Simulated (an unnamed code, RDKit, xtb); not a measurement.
# C4H6F3NS: ranking a sample of isomers, part 2 of 2

A sample of isomers of C4H6F3NS is drawn. Aim: find which of them has the lowest free energy at 298.15 K, then its properties. The sample is small against all isomers, and the most stable one of this formula need not be in it.

xtb, the unnamed code and PySCF; isolated molecules. Earlier steps stand in the parts before.

## Step 10: c147a at MP2/def2-TZVPP

File input.yaml:

```yaml
basis:
  gaussian: {orbitals: def2-TZVPP}
crystal:
  periodic: [false, false, false]
  atoms:
    - {symbol: C, position_ang: [-0.433617, 2.090612, -1.201437]}
    - {symbol: C, position_ang: [-0.104643, 0.639633, -0.912432]}
    - {symbol: C, position_ang: [1.192369, 0.444632, -0.142068]}
    - {symbol: C, position_ang: [2.416743, 0.579139, -1.006711]}
    - {symbol: F, position_ang: [2.428051, -0.343313, -1.984240]}
    - {symbol: F, position_ang: [2.487156, 1.772991, -1.605205]}
    - {symbol: F, position_ang: [3.532898, 0.416381, -0.295440]}
    - {symbol: N, position_ang: [-0.751248, 2.353938, -2.474389]}
    - {symbol: S, position_ang: [-0.451694, 3.238176, -0.016531]}
    - {symbol: H, position_ang: [-0.983028, 3.306148, -2.730320]}
    - {symbol: H, position_ang: [-0.670166, 1.654185, -3.200374]}
    - {symbol: H, position_ang: [-0.084862, 0.044627, -1.840581]}
    - {symbol: H, position_ang: [-0.932580, 0.249296, -0.300958]}
    - {symbol: H, position_ang: [1.250250, 1.190661, 0.665156]}
    - {symbol: H, position_ang: [1.231169, -0.557432, 0.308271]}
correlation: {method: mp2, frozen_orbitals: {H: 0, F: 1, "N": 1, C: 1, S: 5}}
```

Started as:

```console
$ dft run input.yaml --threads 4 --pin off --max-ram 7830MiB --events-out events.jsonl --progress --plain --runs-dir runs
```

Standard output:

```text
Warning: RAYON_NUM_THREADS=4 ignored (pool sized by the plan → 4); use --threads N
Functional definition: HF
  name "HF"
  exchange = exact_x
  correlation = 0
2308 factors; integrals over basis functions are off by at most 9.6e-4 eV
mean field evaluation 1: about -24633.9724 eV, gradient 5.2e1 eV
mean field evaluation 2: about -24634.3859 eV, gradient 5.2e1 eV
mean field evaluation 4: about -24640.1552 eV, gradient 5.3e0 eV
mean field evaluation 8: about -24640.2540 eV, gradient 3.6e-1 eV
mean field evaluation 16: about -24640.2548 eV, gradient 1.8e-6 eV
mean field -24640.25476421 eV, -905.5126608201 hartree, gradient 1.8e-6 eV, S^2 0.000000; 0 other end points of the search recorded, 0 dependent functions left out
13 core orbitals not correlated: weight in the atoms' cores, before any rotation towards them, 1.000 or more for the frozen orbitals, at most 0.000 for the correlated occupied ones
reference -24640.25476421 eV, -905.5126608201 hartree; 27, 27 occupied and 334, 334 virtual orbitals, 2308 factors
second order -48.39235668 eV of doubles, -0.00000000 eV of singles
Total energy: -24688.64712089 eV, -907.2910471265 hartree
```

Run time: 15 s. Hardware: 4 threads of Arm Neoverse V1, shared host; peak memory 1.6 GiB.

## Step 11: c590c at CCSD(T)/def2-SVP

File input.yaml:

```yaml
basis:
  gaussian: {orbitals: def2-SVP}
crystal:
  periodic: [false, false, false]
  atoms:
    - symbol: C
      position_ang: [-1.515687, 2.527895, 0.284703]
    - symbol: C
      position_ang: [-2.098687, 1.148874, 0.158559]
    - symbol: C
      position_ang: [-1.541785, -1.127241, -0.610074]
    - symbol: C
      position_ang: [-0.562282, -1.966527, 0.177929]
    - symbol: F
      position_ang: [0.699169, -1.707964, -0.207129]
    - symbol: F
      position_ang: [-0.633644, -1.724867, 1.483154]
    - symbol: F
      position_ang: [-0.788674, -3.263129, -0.023087]
    - symbol: "N"
      position_ang: [-1.274340, 0.269569, -0.456244]
    - symbol: S
      position_ang: [-3.590066, 0.765196, 0.746098]
    - symbol: H
      position_ang: [-0.798416, 2.545163, 1.122044]
    - symbol: H
      position_ang: [-2.308736, 3.252728, 0.495923]
    - symbol: H
      position_ang: [-0.977059, 2.825606, -0.629825]
    - symbol: H
      position_ang: [-0.369622, 0.604067, -0.768224]
    - symbol: H
      position_ang: [-1.482759, -1.441273, -1.664335]
    - symbol: H
      position_ang: [-2.560728, -1.312448, -0.235123]
correlation: {method: ccsd_t, frozen_orbitals: {H: 0, F: 1, "N": 1, C: 1, S: 5}}
```

Started as:

```console
$ dft run input.yaml --threads 4 --pin off --max-ram 7830MiB --events-out events.jsonl --progress --plain --runs-dir runs
```

Standard output, shortened:

```text
Warning: RAYON_NUM_THREADS=4 ignored (pool sized by the plan → 4); use --threads N
[... 2 set-up lines as earlier in the session ...]
[...]
1588 factors; integrals over basis functions are off by at most 1.4e-3 eV
[...]
mean field -24619.72793035 eV, -904.7583135893 hartree, gradient 4.2e-6 eV, S^2 0.000000; 0 other end points of the search recorded, 0 dependent functions left out
13 core orbitals not correlated: weight in the atoms' cores, before any rotation towards them, 1.000 or more for the frozen orbitals, at most 0.000 for the correlated occupied ones
reference -24619.72793035 eV, -904.7583135893 hartree; 27, 27 occupied and 120, 120 virtual orbitals, 1588 factors
second order -37.61573588 eV of doubles, -0.00000000 eV of singles
cycle   1  -38.04860912 eV  change   -4.3e-1 eV  update   1.4e-1
[...]
cycle  10  -39.15531382 eV  change   -3.0e-5 eV  update   4.0e-5
perturbative correction -1.12024328 eV, -0.0411681813 hartree
Total energy: -24660.00348745 eV, -906.2384130131 hartree
```

Run time: 84 s. Hardware: 4 threads of Arm Neoverse V1, shared host; peak memory 1.8 GiB.

## Step 12: Free energies and the winner

Energies in kcal/mol from c147a; G adds the thermal terms to the CCSD(T)/def2-SVP + MP2/def2-TZVPP - MP2/def2-SVP energy. The columns left of the relaxed level are at the tight-binding geometries.

| label | SMILES | spin | GFN2-xTB | HF/STO-3G | r2SCAN-D4/def2-SVP | PBE0-D3(BJ)/def2-SVP | HF/def2-SVP | MP2/def2-SVP | CCSD(T)/def2-SVP + MP2/def2-TZVPP - MP2/def2-SVP | G | share at equilibrium | T1 |
| --- | --- | --- | --- | --- | --- | --- | --- | --- | --- | --- | --- | --- |
| c147a | NC(=S)CCC(F)(F)F | singlet | 0.0 | 0.0 | 0.0 | 0.0 | 0.0 | 0.0 | 0.0 | 0.0 | 100.0 % | 0.014 |
| c590c | CC(=S)NCC(F)(F)F | singlet | 0.9 | -1.1 | 5.6 | 5.4 | 4.7 | 6.3 | 6.0 | 4.8 | < 0.1 % | 0.014 |
| c234b | NC(=S)CC(F)(F)CF | singlet | 9.4 | 14.2 | 16.4 | 16.4 | 16.3 | 16.6 | 13.5 | 13.2 | < 0.1 % | 0.014 |

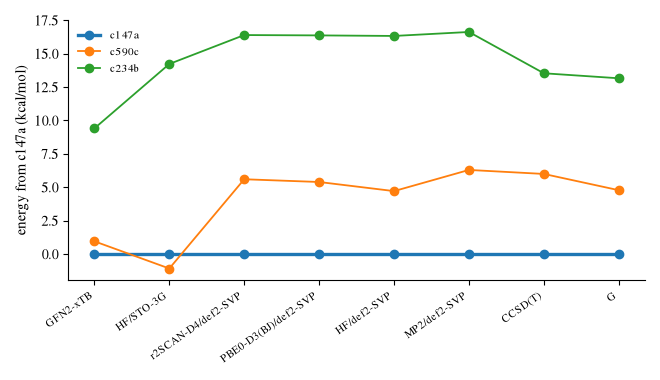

The finalists at each level, measured from c147a.

Lowest found: c147a, `NC(=S)CCC(F)(F)F`, a singlet. Bond lengths: C1–C2 1.516 Å, C2–C3 1.521 Å, C3–C4 1.505 Å, C4–F5 1.344 Å, C4–F6 1.337 Å, C4–F7 1.333 Å, C1–N8 1.338 Å, C1–S9 1.650 Å, N8–H10 1.013 Å, N8–H11 1.012 Å, C2–H12 1.103 Å, C2–H13 1.101 Å, C3–H14 1.101 Å, C3–H15 1.099 Å. Some angles: C1–C2–C3 113.9°, C2–C1–N8 114.9°, C2–C1–S9 122.1°, N8–C1–S9 122.9°, C2–C3–C4 113.0°, C3–C4–F5 111.3°, C3–C4–F6 112.3°, C3–C4–F7 111.3°, F5–C4–F6 106.7°, F5–C4–F7 107.3°.

```xyz
15

C    -0.4336    2.0906   -1.2014
C    -0.1046    0.6396   -0.9124
C     1.1924    0.4446   -0.1421
C     2.4167    0.5791   -1.0067
F     2.4281   -0.3433   -1.9842
F     2.4872    1.7730   -1.6052
F     3.5329    0.4164   -0.2954
N    -0.7512    2.3539   -2.4744
S    -0.4517    3.2382   -0.0165
H    -0.9830    3.3061   -2.7303
H    -0.6702    1.6542   -3.2004
H    -0.0849    0.0446   -1.8406
H    -0.9326    0.2493   -0.3010
H     1.2503    1.1907    0.6652
H     1.2312   -0.5574    0.3083
```

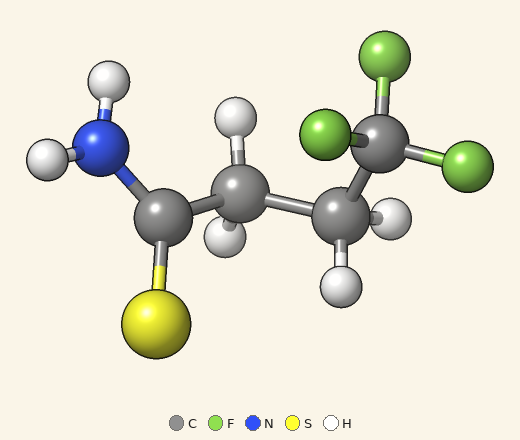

The lowest structure found, seen from a chosen angle (carbon grey, fluorine green, nitrogen blue, sulfur yellow, hydrogen white).

## Step 13: What came out

What follows sums up all 2 parts.

```
                                 quantity                                                                    value
                   lowest structure found                                                NC(=S)CCC(F)(F)F, singlet
                            next finalist                      CC(=S)NCC(F)(F)F, singlet, 4.8 kcal/mol higher in G
share at equilibrium, among the finalists                                                                  100.0 %
                                   funnel  11 starts, 10 minima at GFN2-xTB, 9 screening runs, 3 relaxed, 3 ranked
```

**Reading.** `NC(=S)CCC(F)(F)F` comes out lowest. Among the finalists first place is clear (4.8 kcal/mol); structures outside the list aren't covered. GFN2-xTB, r2SCAN-D4/def2-SVP, PBE0-D3(BJ)/def2-SVP, HF/def2-SVP and MP2/def2-SVP already put its bonding pattern lowest among the structures in one piece; HF/STO-3G favours the singlet CC(=S)NCC(F)(F)F. 3 minima inside the window were never screened. Lowest found is not proven lowest: the search is finite, and each finalist counts with one conformer. Only 4 drawn patterns were tried, so whole families of isomers are missing, and the result ranks this sample alone.
